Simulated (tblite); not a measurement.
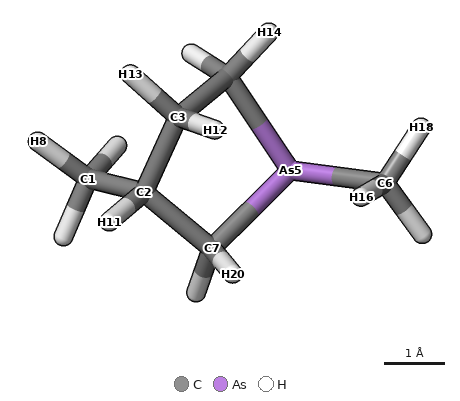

C6H13As, before the relaxation. Style: stick. Shown at a tilt.

These are results of GFN2-xTB geometry optimisation, gas phase in tblite, not measurements.

```xyz
20

C    -2.2309    0.3521   -0.8229
C    -1.0463   -0.5457   -0.7542
C    -0.5203   -0.7691    0.6446
C    -0.0503    0.5833    1.1782
As    1.0515    1.0934   -0.3751
C     2.8726    0.3434   -0.2268
C     0.1008   -0.1137   -1.6387
H    -3.0490   -0.1108   -0.2170
H    -2.0184    1.3473   -0.3950
H    -2.5767    0.3713   -1.8644
H    -1.3604   -1.5548   -1.1315
H     0.3004   -1.5070    0.6552
H    -1.3127   -1.1539    1.3363
H     0.6254    0.4459    2.0435
H    -0.8734    1.2976    1.3456
H     2.7402   -0.7622   -0.3015
H     3.5104    0.6847   -1.0806
H     3.3486    0.5908    0.7437
H    -0.2270    0.4324   -2.5279
H     0.7104   -1.0144   -1.8435
```

**Where does the relaxation end?**

The atom that moves furthest after the best rigid fit is H16 (0.42 Å). By element the largest moves are H 0.42 Å, As 0.23 Å, C 0.15 Å. Near-neighbour distances that change, for instance: C1–C2 1.488 → 1.525 Å, C1–H8 1.118 → 1.088 Å, C2–H11 1.122 → 1.097 Å, C4–As5 1.972 → 1.991 Å. Bond angles that change, for instance: C4–As5–C6 111.0° → 97.0°, C3–C4–As5 97.2° → 106.7°, C6–As5–C7 104.9° → 97.0°. The energy falls by 0.773 eV in 73 geometry steps.

Step by step:

```tsv
step	E − E(0), eV
0	0.0000
1	-0.3240
2	-0.5234
3	-0.6131
4	-0.6418
5	-0.6558
6	-0.6701
7	-0.6855
8	-0.6995
9	-0.7090
10	-0.7149
13	-0.7280
17	-0.7470
20	-0.7548
23	-0.7589
27	-0.7607
30	-0.7616
33	-0.7628
37	-0.7651
40	-0.7673
43	-0.7691
46	-0.7700
50	-0.7708
53	-0.7716
56	-0.7722
60	-0.7726
63	-0.7728
66	-0.7729
70	-0.7731
73	-0.7731
```

Final geometry:

```xyz
20

C    -2.2334    0.3250   -0.8395
C    -1.0341   -0.6155   -0.7853
C    -0.5311   -0.8073    0.6461
C     0.0738    0.5045    1.1347
As    1.0172    1.3137   -0.4208
C     2.7307    0.3499   -0.1934
C     0.1305   -0.0399   -1.5866
H    -3.0146   -0.0014   -0.1556
H    -1.9297    1.3383   -0.5712
H    -2.6480    0.3512   -1.8454
H    -1.3364   -1.5876   -1.1944
H     0.2382   -1.5849    0.6375
H    -1.3369   -1.1474    1.3015
H     0.7593    0.3421    1.9693
H    -0.7107    1.1794    1.4848
H     2.5607   -0.6915    0.0741
H     3.3063    0.3858   -1.1178
H     3.3222    0.8227    0.5900
H    -0.2212    0.3956   -2.5245
H     0.8521   -0.8222   -1.8356
```

The end point in the same view:

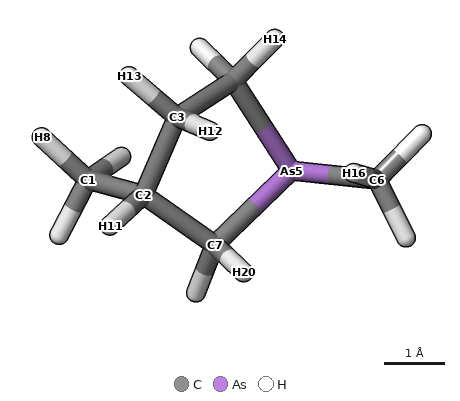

Cost: the GFN2-xTB geometry optimisation behind this (20 atoms in its input) took 0.52 s of wall time on one thread of Arm Neoverse V1, with a peak memory of 0.18 GiB. The host was shared with other jobs, which can slow a run.
